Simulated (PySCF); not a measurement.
# One shape, several levels: C2H3NO (Nitrosoethylene)

We compute a comparison of 6 runs (B3LYP/def2-SVPD, BLYP/def2-SVPD, PBE/def2-SVPD, SVWN5/def2-SVPD, TPSS/def2-SVPD, r2SCAN/def2-SVPD) of C2H3NO (Nitrosoethylene). The job is set up through a Python script.

The calculation is run with PySCF 2.14.0.

### Step 1. The structure to begin with

C2H3NO has 7 atoms, charge 0, and is taken as a singlet. As SMILES, `C=CN=O`. Geometry: relaxed at GFN2-xTB. This is one conformer, not always the lowest.

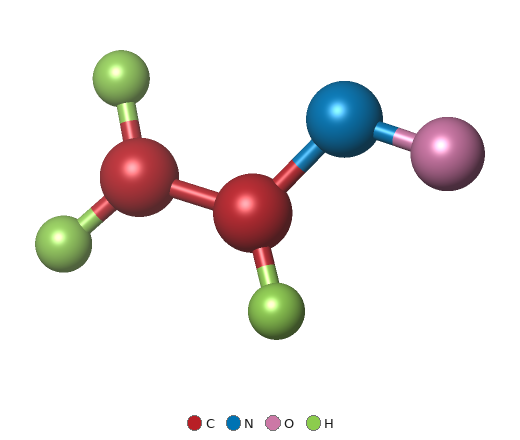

The structure, seen from a chosen angle (carbon red, nitrogen blue, oxygen pink, hydrogen green).

### Step 2. A single-point energy at B3LYP/def2-SVPD (run 1)

File input.py:

```python
from pyscf import gto, dft

molecule = gto.M(
    atom='''
C      0.154013     1.881090    -0.734726
C     -0.178560    -0.214522     0.623269
N      0.246666    -2.527395    -0.565141
O     -0.065101    -4.426854     0.712521
H     -0.132678     3.736215     0.048982
H      0.734669     1.751927    -2.681691
H     -0.759027    -0.200462     2.596786
''',
    unit='bohr',
    verbose=3,
    basis='def2-svpd',
    max_memory=1860,
    charge=0,
)

calc0 = dft.RKS(molecule, xc='b3lyp')
calc0.grids.level = 5
calc0.conv_tol = 1e-10
calc0.kernel()
if not calc0.converged:
    calc0 = calc0.newton().run(calc0.mo_coeff, calc0.mo_occ)

energy = calc0.e_tot
print(f'total energy: {energy:.8f} hartree')
```

Run with:

```sh
$ OMP_NUM_THREADS=1 python input.py
```

The program printed:

```text
converged SCF energy = -207.738459144523
total energy: -207.73845914 hartree
```

Run time: 21 s. Hardware: 1 thread of Arm Neoverse V1, shared host; peak memory 0.55 GiB.

### Step 3. A single-point energy at BLYP/def2-SVPD (run 2)

File run.py:

```python
from pyscf import gto, dft

system = gto.Mole()
system.atom = [
    ('C', (0.081500, 0.995430, -0.388800)),
    ('C', (-0.094490, -0.113520, 0.329820)),
    ('N', (0.130530, -1.337440, -0.299060)),
    ('O', (-0.034450, -2.342590, 0.377050)),
    ('H', (-0.070210, 1.977120, 0.025920)),
    ('H', (0.388770, 0.927080, -1.419090)),
    ('H', (-0.401660, -0.106080, 1.374160)),
]
system.max_memory = 1860
system.basis = 'def2-svpd'
system.verbose = 3
system.build()

calc0 = dft.RKS(system)
calc0.xc = 'blyp'
calc0.conv_tol = 1e-10
calc0.grids.level = 5
calc0.kernel()
if not calc0.converged:
    calc0 = calc0.newton().run(calc0.mo_coeff, calc0.mo_occ)

etot = calc0.e_tot
print('E(%s) = %.9f' % ('BLYP', etot))
```

Run with:

```sh
$ OMP_NUM_THREADS=1 python run.py
```

The program printed:

```text
converged SCF energy = -207.689868137159
E(BLYP) = -207.689868137
```

It took 21 s on 1 thread of Arm Neoverse V1, shared host; peak memory 0.55 GiB.

### Step 4. The energy at PBE/def2-SVPD (run 3)

File input.xyz:

```xyz
7

C      0.081500     0.995430    -0.388800
C     -0.094490    -0.113520     0.329820
N      0.130530    -1.337440    -0.299060
O     -0.034450    -2.342590     0.377050
H     -0.070210     1.977120     0.025920
H      0.388770     0.927080    -1.419090
H     -0.401660    -0.106080     1.374160
```

File calc.py:

```python
# Nitrosoethylene
from pyscf import gto, dft

molecule = gto.Mole()
molecule.atom = 'input.xyz'
molecule.max_memory = 1860
molecule.charge = 0
molecule.basis = 'def2-svpd'
molecule.verbose = 3
molecule.build()

myscf = dft.RKS(molecule, xc='pbe')
myscf.conv_tol = 1e-10
myscf.grids.level = 5
myscf.kernel()
if not myscf.converged:
    myscf = myscf.newton().run(myscf.mo_coeff, myscf.mo_occ)

energy = myscf.e_tot
print(f'total energy: {energy:.8f} hartree')
```

Run with:

```sh
$ OMP_NUM_THREADS=1 python calc.py
```

The program printed:

```text
converged SCF energy = -207.504000390975
total energy: -207.50400039 hartree
```

Run time: 21 s. Hardware: 1 thread of Arm Neoverse V1, shared host; peak memory 0.55 GiB.

Runs 4 to 5 aren't shown in full; the table further down has their settings and results.

### Step 5. A single-point energy at r2SCAN/def2-SVPD (run 6)

File calc.py:

```python
from pyscf import gto, dft

mol = gto.M(
    atom='''
C        0.081500       0.995430      -0.388800
C       -0.094490      -0.113520       0.329820
N        0.130530      -1.337440      -0.299060
O       -0.034450      -2.342590       0.377050
H       -0.070210       1.977120       0.025920
H        0.388770       0.927080      -1.419090
H       -0.401660      -0.106080       1.374160
''',
    basis='def2-svpd',
    verbose=3,
    max_memory=1860,
)

myscf = dft.RKS(mol, xc='r2scan')
myscf.grids.level = 5
myscf.conv_tol = 1e-10
myscf.kernel()
if not myscf.converged:
    myscf = myscf.newton().run(myscf.mo_coeff, myscf.mo_occ)

etot = myscf.e_tot
print('Final energy', etot)
```

Run with:

```sh
$ OMP_NUM_THREADS=1 python calc.py
```

The program printed:

```text
converged SCF energy = -207.615896953952
Final energy -207.61589695395227
```

Wall time 46 s (1 thread of Arm Neoverse V1, shared host); peak memory 0.6 GiB.

### Step 6. All runs side by side

```
run             level  energy (Eh)  dipole moment (D)  HOMO energy (eV)  LUMO energy (eV)  wall time
  1   B3LYP/def2-SVPD  -207.738459               3.62             -6.48             -3.33       21 s
  2    BLYP/def2-SVPD  -207.689868               3.59             -4.93             -4.02       21 s
  3     PBE/def2-SVPD  -207.504000               3.54             -4.98             -4.16       21 s
  4   SVWN5/def2-SVPD  -206.047250               3.65             -5.11             -4.43       16 s
  5    TPSS/def2-SVPD  -207.774548               3.57             -5.07             -3.98       50 s
  6  r2SCAN/def2-SVPD  -207.615897               3.62             -5.29             -4.04       46 s
```

### Step 7. What came out

```
            quantity          value
 run 6: total energy  -207.61590 Eh
run 6: dipole moment         3.62 D
  run 6: HOMO energy       -5.29 eV
  run 6: LUMO energy       -4.04 eV
run 6: HOMO–LUMO gap        1.25 eV
```

What this shows: The dipole moment (its size) runs from 3.54 D (PBE/def2-SVPD) to 3.65 D (SVWN5/def2-SVPD). The HOMO–LUMO gap runs from 0.68 eV (SVWN5/def2-SVPD) to 3.15 eV (B3LYP/def2-SVPD). Totals of different functionals can't be ranked against each other. All runs together took 2.9 min, the longest 50 s.
